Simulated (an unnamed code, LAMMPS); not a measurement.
# Relaxing Li+ BF4- in dimethyl carbonate and dimethyl sulfoxide, from a frame at 300 K (114 atoms), part 2 of 3

Aim: bring Li+ BF4- in dimethyl carbonate and dimethyl sulfoxide, from a frame at 300 K (114 atoms) to a nearby minimum of the energy and see what moves.

unnamed code; Kohn-Sham DFT, r2SCAN+D3(BJ), PAW (set soft_2), plane waves.

The cell: 24 C, 21 O, 54 H, 3 S, 2 B, 8 F and 2 Li. The network of contacts between molecules at the start is that of the classical potential that made the cell. The density was typed from a rule of thumb and may lie off the real one at this temperature. Only the Γ point is sampled, in a cell whose shortest periodic width is 11 Å.

So far. Step 3 (Single point at the start): Neighbours are counted within 1.34 Å (H-C), 1.73 Å (C-O), 2.21 Å (C-S), 1.93 Å (O-S), 2.43 Å (O-Li), 1.72 Å (F-B), 2.43 Å (F-Li).

## 4. Relaxation

The atoms are relaxed in the fixed cell, aiming at the force tolerance of the input.

input.yaml reads:

```yaml
crystal:
  lattice:
    - [11.09509, 0.0, 0.0]
    - [0.0, 11.09509, 0.0]
    - [0.0, 0.0, 11.09509]
  atoms:
    [... the 114 atom lines of step 3 ...]
kpoints:
  mp_grid: { grid: [1, 1, 1] }
hamiltonian:
  xc: r2scan
  dispersion: d3bj
scf:
  occupations: { method: fixed }
output:
  forces: true
relax:
  f_tol: 0.05
  max_steps: 200
```

The run is started by

```sh
dft run input.yaml --threads 4 --pin off --max-ram 8192MiB --backend cpu --events-out ev --progress --plain --runs-dir out
```

Numbers of over 12 decimals in the logs are rounded to 6 here.

The log of the run:

```text
[...]
Crystal: 114 atoms, lattice volume = 1365.817 Å³
Basis set: ecut = 500 eV, 34697 PW (Γ), exchange–correlation on 324×324×324 points (64 copies of the dense FFT grid, shifted against one another)
Bands: 295, of which v1, the nominal top of the filled ones, is band 181 counted from 1 (180 counted from 0)
Symmetry: 1 space group operations
[...]
k-points: 1
[...]
SCF iter   1: F=—  HF=-28767.233515 eV  |F-HF|=—  |Δ(HF+E_count)|=         —  Δρ=8.83e-3  dr2=1.20e0  dr2_τ=8.33e0  ethr=1.77e-3  ⟨swp⟩=6.0  Hψ=1033  notcnv=0  defer=112
[...]
SCF iter   3: F=—  HF=-28766.226679 eV  |F-HF|=—  |Δ(HF+E_count)|=   2.11e-2  Δρ=1.95e-3  dr2=5.15e-2  dr2_τ=3.75e-3  ethr=5.03e-5  ⟨swp⟩=3.0  Hψ=347  notcnv=0  defer=51
automatic band count: iteration 3 solves 234 bands in place of 295: the levels show a gap, and the empty bands left out lie too high to hold charge; the band table lists the bands solved (type scf.n_extra_bands for more)
SCF iter   4: F=—  HF=-28766.228455 eV  |F-HF|=—  |Δ(HF+E_count)|=   1.78e-3  Δρ=6.89e-4  dr2=7.07e-3  dr2_τ=9.49e-4  ethr=1.42e-5  ⟨swp⟩=3.0  Hψ=389  notcnv=0  defer=51
[...]
SCF iter   8: F=-28766.231282 eV  HF=-28766.231267 eV  |F-HF|=1.47e-5  |Δ(HF+E_count)|=   2.98e-5  Δρ=1.66e-5  dr2=4.28e-6  dr2_τ=4.02e-7  ethr=1.02e-8  ⟨swp⟩=4.0  Hψ=725  notcnv=0
SCF 1 converged in 8 iterations: F = -28766.231282 eV  dr2 = 4.28e-6
[...]
relax step   1: F+E_penalty+E_count = -28766.23128169 eV  Δ(F+E_penalty+E_count) = +0.000e0 eV  max|allowed force component| = 3.606e0 eV/Å  Δτ_max = 0.0000 Å  (8 SCF iters, dr2 threshold 6.25e-5 eV, accepted)
[... from here on, the SCF cycles and remarks between the steps are left out ...]
relax step   2: F+E_penalty+E_count = -28770.27184749 eV  Δ(F+E_penalty+E_count) = -4.041e0 eV  max|allowed force component| = 2.181e0 eV/Å  Δτ_max = 0.1926 Å  (8 SCF iters, dr2 threshold 1.00e-4 eV, accepted)
relax step   3: F+E_penalty+E_count = -28771.18192356 eV  Δ(F+E_penalty+E_count) = -9.101e-1 eV  max|allowed force component| = 1.230e0 eV/Å  Δτ_max = 0.1945 Å  (7 SCF iters, dr2 threshold 1.00e-4 eV, accepted)
relax step   4: F+E_penalty+E_count = -28771.57993104 eV  Δ(F+E_penalty+E_count) = -3.980e-1 eV  max|allowed force component| = 4.068e-1 eV/Å  Δτ_max = 0.1943 Å  (7 SCF iters, dr2 threshold 1.00e-4 eV, accepted)
relax step   5: F+E_penalty+E_count = -28771.75120769 eV  Δ(F+E_penalty+E_count) = -1.713e-1 eV  max|allowed force component| = 5.187e-1 eV/Å  Δτ_max = 0.1949 Å  (7 SCF iters, dr2 threshold 1.81e-5 eV, accepted)
relax step   6: F+E_penalty+E_count = -28771.84210609 eV  Δ(F+E_penalty+E_count) = -9.090e-2 eV  max|allowed force component| = 6.777e-1 eV/Å  Δτ_max = 0.1949 Å  (7 SCF iters, dr2 threshold 2.94e-5 eV, accepted)
relax step   7: F+E_penalty+E_count = -28771.91496490 eV  Δ(F+E_penalty+E_count) = -7.286e-2 eV  max|allowed force component| = 6.176e-1 eV/Å  Δτ_max = 0.1944 Å  (6 SCF iters, dr2 threshold 1.00e-4 eV, accepted)
relax step   8: F+E_penalty+E_count = -28771.98523613 eV  Δ(F+E_penalty+E_count) = -7.027e-2 eV  max|allowed force component| = 5.177e-1 eV/Å  Δτ_max = 0.1355 Å  (7 SCF iters, dr2 threshold 1.00e-4 eV, accepted)
relax step   9: F+E_penalty+E_count = -28772.04698430 eV  Δ(F+E_penalty+E_count) = -6.175e-2 eV  max|allowed force component| = 3.821e-1 eV/Å  Δτ_max = 0.1729 Å  (7 SCF iters, dr2 threshold 1.00e-4 eV, accepted)
relax step  10: F+E_penalty+E_count = -28772.08582860 eV  Δ(F+E_penalty+E_count) = -3.884e-2 eV  max|allowed force component| = 2.577e-1 eV/Å  Δτ_max = 0.1094 Å  (7 SCF iters, dr2 threshold 7.96e-5 eV, accepted)
relax step  11: F+E_penalty+E_count = -28772.12213228 eV  Δ(F+E_penalty+E_count) = -3.630e-2 eV  max|allowed force component| = 5.673e-1 eV/Å  Δτ_max = 0.1754 Å  (7 SCF iters, dr2 threshold 3.02e-5 eV, accepted)
relax step  12: F+E_penalty+E_count = -28772.14564230 eV  Δ(F+E_penalty+E_count) = -2.351e-2 eV  max|allowed force component| = 6.565e-1 eV/Å  Δτ_max = 0.1538 Å  (6 SCF iters, dr2 threshold 1.00e-4 eV, accepted)
relax step  13: F+E_penalty+E_count = -28772.17563211 eV  Δ(F+E_penalty+E_count) = -2.999e-2 eV  max|allowed force component| = 5.138e-1 eV/Å  Δτ_max = 0.1017 Å  (5 SCF iters, dr2 threshold 1.00e-4 eV, accepted)
relax step  14: F+E_penalty+E_count = -28772.21892945 eV  Δ(F+E_penalty+E_count) = -4.330e-2 eV  max|allowed force component| = 1.850e-1 eV/Å  Δτ_max = 0.1662 Å  (7 SCF iters, dr2 threshold 1.00e-4 eV, accepted)
relax step  15: F+E_penalty+E_count = -28772.24246126 eV  Δ(F+E_penalty+E_count) = -2.353e-2 eV  max|allowed force component| = 2.541e-1 eV/Å  Δτ_max = 0.1216 Å  (8 SCF iters, dr2 threshold 4.44e-6 eV, accepted)
relax step  16: F+E_penalty+E_count = -28772.25634241 eV  Δ(F+E_penalty+E_count) = -1.388e-2 eV  max|allowed force component| = 1.593e-1 eV/Å  Δτ_max = 0.0775 Å  (7 SCF iters, dr2 threshold 8.37e-6 eV, accepted)
relax step  17: F+E_penalty+E_count = -28772.26744336 eV  Δ(F+E_penalty+E_count) = -1.110e-2 eV  max|allowed force component| = 8.182e-2 eV/Å  Δτ_max = 0.0948 Å  (7 SCF iters, dr2 threshold 9.99e-6 eV, accepted)
[...]
relax step  21: F+E_penalty+E_count = -28772.30196142 eV  Δ(F+E_penalty+E_count) = -1.175e-2 eV  max|allowed force component| = 1.065e-1 eV/Å  Δτ_max = 0.0475 Å  (5 SCF iters, dr2 threshold 9.35e-5 eV, accepted)
relax step  22: F+E_penalty+E_count = -28772.31441333 eV  Δ(F+E_penalty+E_count) = -1.245e-2 eV  max|allowed force component| = 1.089e-1 eV/Å  Δτ_max = 0.1183 Å  (10 SCF iters, accepted)
relax step  23: F+E_penalty+E_count = -28772.32114894 eV  Δ(F+E_penalty+E_count) = -6.736e-3 eV  max|allowed force component| = 1.640e-1 eV/Å  Δτ_max = 0.1048 Å  (10 SCF iters, accepted)
relax step  24: F+E_penalty+E_count = -28772.32719638 eV  Δ(F+E_penalty+E_count) = -6.047e-3 eV  max|allowed force component| = 1.837e-1 eV/Å  Δτ_max = 0.0598 Å  (6 SCF iters, dr2 threshold 2.69e-5 eV, accepted)
relax step  25: F+E_penalty+E_count = -28772.33468763 eV  Δ(F+E_penalty+E_count) = -7.491e-3 eV  max|allowed force component| = 2.012e-1 eV/Å  Δτ_max = 0.0889 Å  (7 SCF iters, dr2 threshold 3.38e-5 eV, accepted)
relax step  26: F+E_penalty+E_count = -28772.33901080 eV  Δ(F+E_penalty+E_count) = -4.323e-3 eV  max|allowed force component| = 1.902e-1 eV/Å  Δτ_max = 0.0801 Å  (6 SCF iters, dr2 threshold 4.05e-5 eV, accepted)
relax step  27: F+E_penalty+E_count = -28772.34311795 eV  Δ(F+E_penalty+E_count) = -4.107e-3 eV  max|allowed force component| = 1.635e-1 eV/Å  Δτ_max = 0.0595 Å  (6 SCF iters, dr2 threshold 3.24e-5 eV, accepted)
relax step  28: F+E_penalty+E_count = -28772.34716764 eV  Δ(F+E_penalty+E_count) = -4.050e-3 eV  max|allowed force component| = 1.091e-1 eV/Å  Δτ_max = 0.0637 Å  (7 SCF iters, dr2 threshold 1.97e-5 eV, accepted)
[...]
relax step  30: F+E_penalty+E_count = -28772.35208014 eV  Δ(F+E_penalty+E_count) = -2.259e-3 eV  max|allowed force component| = 5.921e-2 eV/Å  Δτ_max = 0.0433 Å  (9 SCF iters, accepted)
relax step  31: F+E_penalty+E_count = -28772.35494150 eV  Δ(F+E_penalty+E_count) = -2.861e-3 eV  max|allowed force component| = 8.837e-2 eV/Å  Δτ_max = 0.0861 Å  (9 SCF iters, accepted)
[...]
relax step  40: F+E_penalty+E_count = -28772.38134516 eV  Δ(F+E_penalty+E_count) = -5.735e-3 eV  max|allowed force component| = 1.563e-1 eV/Å  Δτ_max = 0.1958 Å  (8 SCF iters, dr2 threshold 3.09e-6 eV, accepted)
relax step  41: F+E_penalty+E_count = -28772.38486825 eV  Δ(F+E_penalty+E_count) = -3.523e-3 eV  max|allowed force component| = 2.200e-1 eV/Å  Δτ_max = 0.1390 Å  (7 SCF iters, dr2 threshold 7.44e-6 eV, accepted)
relax step  42: F+E_penalty+E_count = -28772.39110988 eV  Δ(F+E_penalty+E_count) = -6.242e-3 eV  max|allowed force component| = 2.457e-1 eV/Å  Δτ_max = 0.1175 Å  (5 SCF iters, dr2 threshold 4.84e-5 eV, accepted)
relax step  43: F+E_penalty+E_count = -28772.40117328 eV  Δ(F+E_penalty+E_count) = -1.006e-2 eV  max|allowed force component| = 2.594e-1 eV/Å  Δτ_max = 0.1813 Å  (6 SCF iters, dr2 threshold 6.04e-5 eV, accepted)
relax step  44: F+E_penalty+E_count = -28772.40913919 eV  Δ(F+E_penalty+E_count) = -7.966e-3 eV  max|allowed force component| = 3.234e-1 eV/Å  Δτ_max = 0.1952 Å  (6 SCF iters, dr2 threshold 6.73e-5 eV, accepted)
relax step  45: F+E_penalty+E_count = -28772.41290817 eV  Δ(F+E_penalty+E_count) = -3.769e-3 eV  max|allowed force component| = 3.634e-1 eV/Å  Δτ_max = 0.1896 Å  (6 SCF iters, dr2 threshold 1.00e-4 eV, accepted)
relax step  46: F+E_penalty+E_count = -28772.41876056 eV  Δ(F+E_penalty+E_count) = -5.852e-3 eV  max|allowed force component| = 2.755e-1 eV/Å  Δτ_max = 0.0383 Å  (4 SCF iters, dr2 threshold 1.00e-4 eV, accepted)
relax step  47: F+E_penalty+E_count = -28772.42100870 eV  Δ(F+E_penalty+E_count) = -2.248e-3 eV  max|allowed force component| = 9.753e-2 eV/Å  Δτ_max = 0.0680 Å  (6 SCF iters, dr2 threshold 4.37e-5 eV, accepted)
relax step  48: F+E_penalty+E_count = -28772.42462993 eV  Δ(F+E_penalty+E_count) = -3.621e-3 eV  max|allowed force component| = 3.650e-2 eV/Å  Δτ_max = 0.0360 Å  (8 SCF iters, accepted)
relax step  49: F+E_penalty+E_count = -28772.42607871 eV  Δ(F+E_penalty+E_count) = -1.449e-3 eV  max|allowed force component| = 2.632e-2 eV/Å  Δτ_max = 0.0591 Å  (9 SCF iters, accepted)
[...]
SCF iter   2: F=-28772.426079 eV  HF=-28772.426079 eV  |F-HF|=2.51e-8  |Δ(HF+E_count)|=   2.34e-8  Δρ=5.00e-7  dr2=7.24e-9  dr2_τ=6.67e-10  ethr=6.94e-12  ⟨swp⟩=4.0  Hψ=683  notcnv=0
SCF 50 converged in 2 iterations: F = -28772.426079 eV  dr2 = 7.24e-9
SCF converged after 2 iterations
Free energy (F): -28772.426079 eV
[...]
Internal energy: -28772.426079 eV  (E = F + TS)
E sigma→0 (E₀):  -28772.426079 eV
Fermi energy:    -0.722386 eV
[...]
--- Forces (eV/Å), atoms counted from 1 ---
  atom   1  C     -0.00092801    -0.00530974    -0.00154051
  atom   2  O     -0.00464014     0.00616153     0.00224354
  atom   3  C      0.00134106    -0.00992675     0.00435502
  atom   4  O     -0.00072402     0.00608449    -0.00409584
  atom   5  O     -0.00104113     0.00196547    -0.00007173
  atom   6  C      0.00193894     0.00131315    -0.00144647
  atom   7  H     -0.00112913    -0.00190004    -0.00112783
  atom   8  H      0.00071375    -0.00093951     0.00075154
  atom   9  H      0.00084310     0.00723677    -0.00046676
  atom  10  H      0.00021033    -0.00012163     0.00031073
  atom  11  H     -0.00115748     0.00087849    -0.00056569
  atom  12  H     -0.00123730     0.00016933    -0.00003195
  atom  13  C     -0.00110094     0.00168674     0.00297084
  atom  14  O      0.00176569     0.00086916     0.00034429
[...]
atom 113  Li    -0.00107560     0.00003752    -0.00176663
  atom 114  Li     0.00060404    -0.00228211    -0.00113008
  max |Σ_I F_I| component: 5.79e-5 eV/Å
--- Relaxed structure (49 steps of the walk, 49 accepted, 0 SCFs on fresh bases) ---
  F+E_penalty+E_count = -28772.42607871 eV   max|allowed force component| = 2.632e-2 eV/Å
  atoms:
    - { symbol: C, position: [0.383024, 0.501018, 0.590034] }
    - { symbol: O, position: [0.512785, 0.493458, 0.577659] }
    - { symbol: C, position: [0.555714, 0.383347, 0.561658] }
    - { symbol: O, position: [0.496112, 0.291456, 0.559840] }
[...]
- { symbol: Li, position: [0.391393, 0.181159, 0.475270] }
```

Run time: 14 min. Hardware: 4 threads of Intel Xeon Platinum 8488C (Sapphire Rapids), shared host; peak memory 3.3 GiB.

Step by step (22 of 49):

```csv
step,energy less that of the first step (eV),largest force component (eV/Å)
1,0.0000,3.6058
3,-4.9506,1.2298
6,-5.6108,0.6777
8,-5.7540,0.5177
10,-5.8545,0.2577
12,-5.9144,0.6565
15,-6.0112,0.2541
17,-6.0362,0.0818
19,-6.0515,0.2386
22,-6.0831,0.1089
24,-6.0959,0.1837
26,-6.1077,0.1902
28,-6.1159,0.1091
31,-6.1237,0.0884
33,-6.1281,0.0987
35,-6.1328,0.0991
38,-6.1403,0.1825
40,-6.1501,0.1563
42,-6.1598,0.2457
44,-6.1779,0.3234
47,-6.1897,0.0975
49,-6.1948,0.0263
```

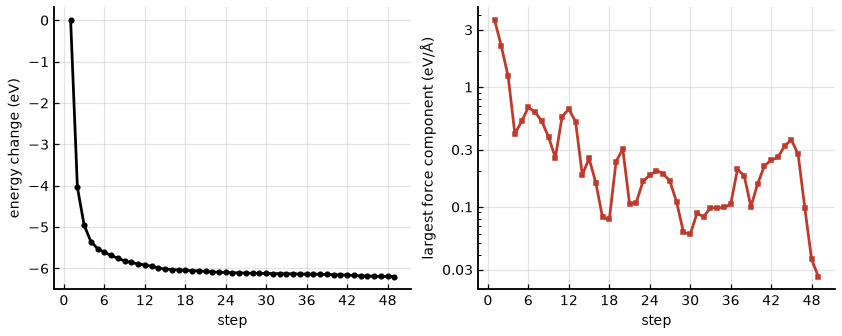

Energy and largest force along the relaxation.

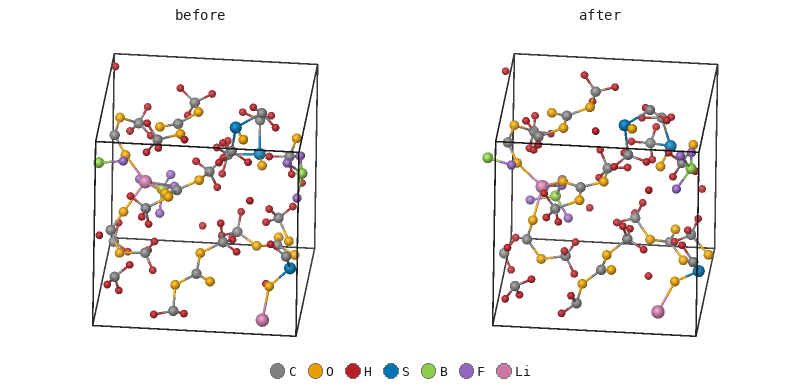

The structure before and after the relaxation, drawn at the same scale. Bonds to atoms that aren't drawn are left out.

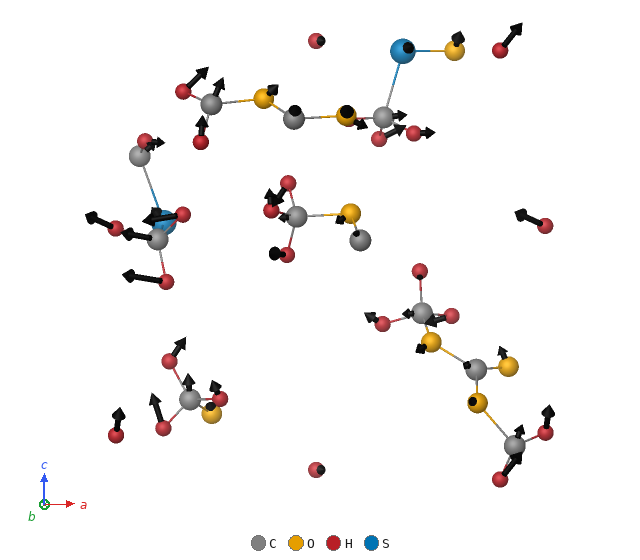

Displacements in the relaxation, scaled; the longest in the cell stands for 2.22 Å. Drawn is a slice 4 Å thick, seen along the normal of the ac plane. Bonds to atoms that aren't drawn are left out.

The atoms that moved most (Å):

```csv
atom,dx,dy,dz,length
H77,-1.628,1.493,0.168,2.215
H79,-1.069,1.439,0.420,1.841
H70,0.428,1.526,0.780,1.766
C73,-1.251,1.101,0.164,1.674
H78,-1.497,0.668,-0.309,1.669
O62,-0.599,1.032,-1.047,1.588
H67,0.231,1.055,-1.104,1.544
H20,0.864,0.672,0.966,1.460
```

The relaxation changed the energy by -54.3 meV/atom, and atoms moved by 0.92 Å r.m.s., 2.2 Å at most.

## 5. Local order after relaxation

Bonds before and after, by the cutoffs listed below:

```csv
pair,bonds before,bonds after,mean before (Å),mean after (Å),spread before (Å),spread after (Å)
H-C,54,54,1.089,1.088,0.032,0.002
C-O,30,30,1.353,1.351,0.075,0.086
C-S,6,6,1.836,1.797,0.040,0.004
O-S,3,3,1.513,1.507,0.024,0.003
O-Li,6,6,1.880,1.927,0.069,0.035
F-B,8,8,1.415,1.405,0.038,0.017
F-Li,3,2,2.016,1.900,0.027,0.018
```

Density 1.17 g/cm³, 11.98 Å³ an atom.

Pair distribution functions g(r), in bins of 0.2 Å:

```csv
r (Å),total,H-H,H-C,H-O,H-F,H-S,H-B
1.00,3.90,0.00,19.60,0.00,0.00,0.00,0.00
1.20,0.33,0.00,0.00,0.00,0.00,0.00,0.00
1.40,1.41,0.00,0.00,0.00,0.00,0.00,0.00
1.60,0.11,0.00,0.00,0.00,0.00,0.00,0.00
1.80,1.63,6.35,0.00,0.00,0.00,0.00,0.00
2.00,0.84,0.00,0.00,4.08,0.00,0.00,0.00
2.20,0.53,0.00,0.00,0.09,0.25,0.00,0.00
2.40,0.69,0.31,0.00,0.33,1.65,10.75,0.00
2.60,1.05,0.61,1.35,1.75,1.91,0.00,0.00
2.80,0.72,0.68,0.69,1.71,1.27,0.00,0.61
3.00,0.61,0.62,0.52,0.81,0.70,0.00,1.67
3.20,0.76,0.80,1.14,0.23,0.73,0.31,0.97
3.40,0.93,0.77,0.61,0.54,0.68,1.44,2.65
3.60,0.99,0.69,1.27,1.12,0.68,1.04,1.53
3.80,1.24,1.24,1.02,1.82,1.49,0.23,2.80
4.00,1.04,0.86,1.02,0.93,1.50,0.84,0.93
4.20,1.15,1.01,0.93,1.39,2.21,0.77,0.29
4.40,1.06,1.10,0.84,1.06,1.18,0.86,1.04
4.60,1.04,0.98,1.23,1.00,1.19,1.57,0.96
4.80,1.03,1.26,1.21,0.62,1.09,1.01,1.51
5.00,1.08,1.21,1.29,0.90,0.81,1.34,2.58
5.20,1.04,1.07,1.04,1.03,0.60,1.24,0.56
5.40,0.96,0.93,1.14,0.86,0.73,0.92,0.86
```

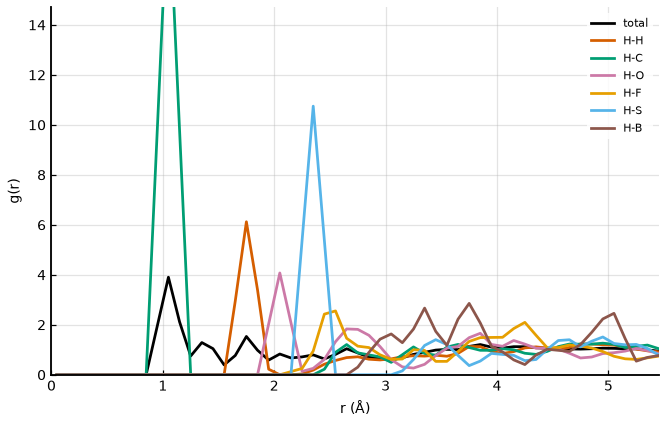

Pair distribution functions, lightly smoothed, with peaks cut at 14.

Bonds by pair of elements; cutoffs follow the first minimum of g(r), held within bounds set by covalent radii, and pairs that aren't listed don't count as bonded:

```csv
pair A-B,cutoff (Å),bonds,mean length (Å),spread (Å),shortest (Å),B about A,A about B
H-C,1.34,54,1.09,0.002,1.08,1,2.25
C-O,1.73,30,1.35,0.086,1.21,1.25,1.43
C-S,2.21,6,1.80,0.004,1.79,0.25,2
O-S,1.93,3,1.51,0.003,1.50,0.143,1
O-Li,2.38,6,1.93,0.035,1.89,0.286,3
F-B,1.72,8,1.41,0.017,1.39,1,4
F-Li,2.33,2,1.9,0.018,1.88,0.25,1
```

How many atoms have how many bonded neighbours:

```csv
element,mean,1,2,3,4
B,4,0,0,0,2
C,3.75,0,0,6,18
F,1.25,6,2,0,0
H,1,54,0,0,0
Li,4,0,0,0,2
O,1.86,3,18,0,0
S,3,0,0,3,0
```

Bond angles (no mean is given where the spread exceeds 20°):

```csv
angle,count,mean (°),spread (°)
H-C-H,54,111,0.6
H-C-O,36,108,2.2
O-C-O,18,120,8.1
H-C-S,18,108,1
F-B-F,12,110,1.1
```

Bond length by coordination (bonds to H left out):

```csv
element,coordination,atoms,mean bond length (Å)
C,3,6,1.29
C,4,18,1.56
F,1,6,1.40
F,2,2,1.67
O,1,3,1.31
O,2,18,1.46
```

Counting bonds as in the table, all B atoms have 4, 75 % of C atoms have 4, 75 % of F atoms have 1 and all H atoms have 1 bonded neighbour. The H-C-H angle averages 111° with a spread of 0.6°.

[end of part 2 of 3]

[Logs are printed without paths, hosts, clocks, repeated set-up lines and the standing remarks that a program may print on its own settings, such as how far it seeks lower states.]

[Hosts, paths, dates, database ids (printed as entryN), source tags and the programs' standing remarks are cut or masked in the printed files.]
